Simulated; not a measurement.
# Electron bands of ZrS₂

A single layer of ZrS₂ with a hexagonal cell, 2.9 Å from its lowest to its highest nuclei; a = 3.611 Å in the plane. These bands were taken from an LDA calculation with spin–orbit coupling by the program (a plane-wave cutoff of 420 eV and 9 × 9 × 1 k-points). Dots are the computed points. Zero is the top of the valence band.

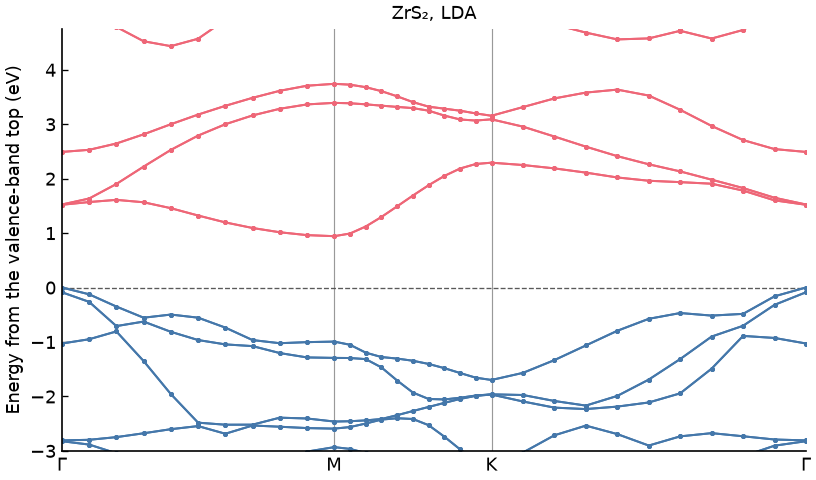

On the lines shown, the highest filled state is at Γ, the lowest empty one at M. That makes an indirect gap of 0.94 eV. Vertical transitions start at 1.52 eV, at Γ. LDA as a rule gives too small a gap, so the measured one is probably larger.

| point | highest filled (eV) | lowest empty (eV) | difference (eV) |
| --- | --- | --- | --- |
| Γ | 0.00 | 1.52 | 1.52 |
| M | −0.99 | 0.94 | 1.94 |
| K | −1.70 | 2.29 | 3.99 |

Run time: 13 s on 1 × NVIDIA H100 80GB HBM3 (shared by up to 6 runs) with 3 threads of AMD EPYC 7R13 (Zen 3), shared host (SCF and bands, LDA, spin-orbit, ZrS2, 3 atoms, k-mesh 9×9×1, cutoff 420 eV).
